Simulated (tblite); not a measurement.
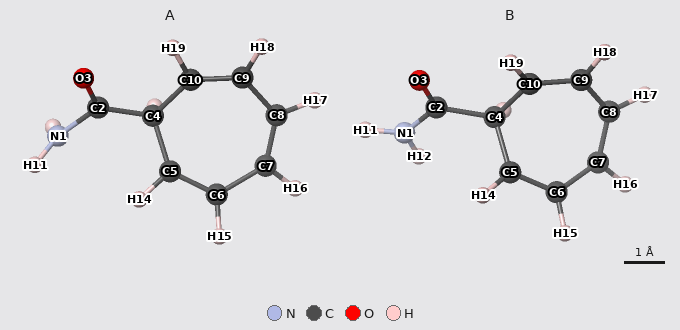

Two geometries of C$_{8}$H$_{9}$NO, drawn at one scale. One is the start of a relaxation, the other its converged end. Style: ball-and-stick. Shown at a tilt.

These are results of GFN2-xTB geometry optimisation, gas phase in tblite 0.8.0, not measurements. 

**Which of the two is the end point?**

Structure B is the relaxed one. After 83 geometry steps the energy has fallen by 139.1 kJ/mol. The atom that moves furthest after the best rigid fit is an H atom (1.09 Å). By element the largest moves are H 1.09 Å, C 0.32 Å, N 0.30 Å, O 0.16 Å. Near-neighbour distances that change, for instance: C–N 1.453 → 1.355 Å, H–N 1.065 → 1.004 Å, C–C 1.464 → 1.521 Å, C–H 1.149 → 1.098 Å. Among the angles between lasting bonds that change: C–C–C 133.4° → 121.2°, C–C–H 111.8° → 122.4°, C–C–H 112.0° → 121.2°. Groups turn about C–N by about 65°, C–C by about 25°, C–C by about 25°. The run took 0.67 s on 1 thread of Arm Neoverse V1 (shared host).
